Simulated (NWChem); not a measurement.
## WN$_{2}$H$_{2}$F$_{2}$: energy and gradient calculation

System: WN$_{2}$H$_{2}$F$_{2}$.
Method: PBE0/def2-TZVP, RKS, core potentials def2-TZVP (NWChem 7.3.0).

The geometry comes from this level: PBE0-D4/def2-TZVP.

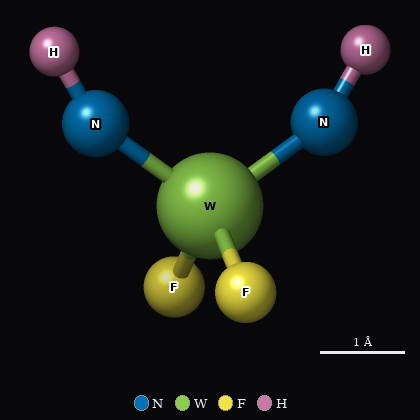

*The structure as given in the input (ball-and-stick view, seen at a tilt). Sticks mark near contacts.*

### The input
```python
from ase import Atoms
from ase.calculators.nwchem import NWChem

mol = Atoms(['N', 'W', 'N', 'F', 'F', 'H', 'H'], positions=[
    [-1.210300, 0.627900, 0.591500],
    [-0.014500, 0.051100, -0.531400],
    [1.268800, -0.754700, 0.321600],
    [-0.832900, -1.197400, -1.654000],
    [0.715700, 1.531100, -1.406300],
    [-1.619800, 0.777800, 1.500100],
    [1.754300, -1.103900, 1.132800],
])

calc = NWChem(
    label='a',
    theory='dft',
    memory='2200 mb',
    basis='def2-TZVP',
    basispar='spherical bse',
    dft={'xc': 'pbe0', 'mult': '1', 'grid': 'fine', 'convergence': 'energy 1e-08', 'iterations': '100', 'mulliken': None},
    **{'ecp bse': {'W library': 'def2-TZVP'}},
)
mol.calc = calc

forces = mol.get_forces()
print("Total energy (eV):", round(mol.get_potential_energy(), 6))
print("forces (eV/A):")
for s, f in zip(mol.symbols, forces):
    print(f"{s:2s} {f[0]:10.5f} {f[1]:10.5f} {f[2]:10.5f}")
print("dipole (e A):", mol.get_dipole_moment().round(4))
```

### File a.nwi
```
title "a"

permanent_dir a

scratch_dir a

start a

geometry units angstrom nocenter noautosym noautoz
  N  -1.2102999999999999e+00 6.2790000000000001e-01 5.9150000000000003e-01
  W  -1.4500000000000001e-02 5.1100000000000000e-02 -5.3139999999999998e-01
  N  1.2687999999999999e+00 -7.5470000000000004e-01 3.2160000000000000e-01
  F  -8.3289999999999997e-01 -1.1974000000000000e+00 -1.6539999999999999e+00
  F  7.1570000000000000e-01 1.5310999999999999e+00 -1.4063000000000001e+00
  H  -1.6197999999999999e+00 7.7780000000000005e-01 1.5001000000000000e+00
  H  1.7543000000000000e+00 -1.1039000000000001e+00 1.1328000000000000e+00
end

memory 2200 mb

basis spherical bse noprint
   * library def2-TZVP
end

dft
  xc pbe0
  mult 1
  grid fine
  convergence energy 1e-08
  iterations 100
  mulliken
end
ecp bse
  W library def2-TZVP
end

task dft gradient
```

Hardware: 1 thread of AMD EPYC (Zen 5), 16 GiB of memory available, shared host.

Command:
```bash
export ASE_NWCHEM_COMMAND="nwchem PREFIX.nwi > PREFIX.nwo"
python run.py
```

### The program's output
```
Total energy (eV): -10271.173725
forces (eV/A):
N    -0.00992    0.00519    0.00165
W     0.00375    0.00103   -0.00740
N     0.00699   -0.00386   -0.00242
F    -0.00504   -0.00689   -0.00828
F     0.00314    0.00710   -0.00596
H    -0.00535    0.00201    0.01167
H     0.00643   -0.00463    0.01075
dipole (e A): [ 0.0217 -0.0574  0.495 ]
```

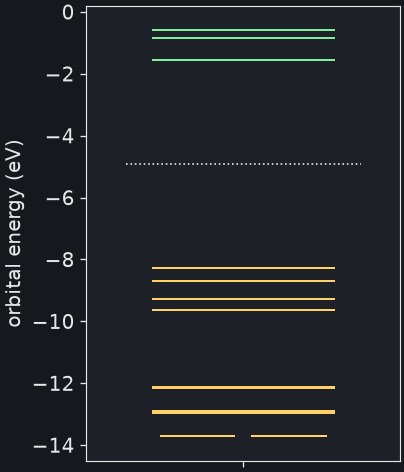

*Orbital energies near the frontier; the dotted line parts filled from empty levels, and levels within 0.02 eV of each other stand side by side.*

Highest filled −8.29 eV, lowest empty −1.57 eV, 6.72 eV apart.

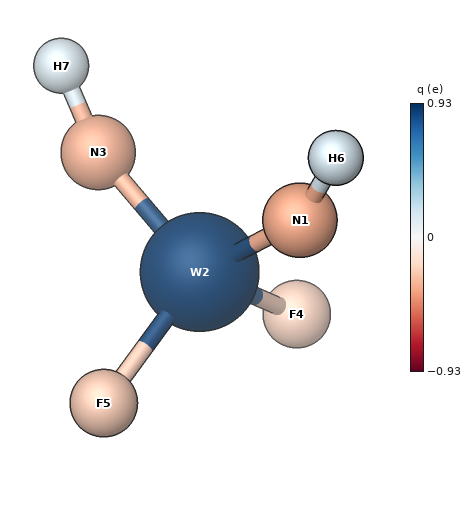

*Löwdin charges, as the colour of each atom (ball-and-stick view, seen at a tilt; atoms are numbered from 1 in the order of the input).*

By element: N −0.36, W +0.89, F −0.24 and H +0.15 e.

### Key numbers

| quantity | value |
| --- | --- |
| outcome | converged |
| total energy | −377.458675 hartree |
| basis functions | 176 |
| largest force | 0.013 eV/Å |
| HOMO | −8.29 eV |
| LUMO | −1.57 eV |
| dipole moment | 2.40 D |
| wall time | 59 s |
| peak memory | 0.15 GiB |
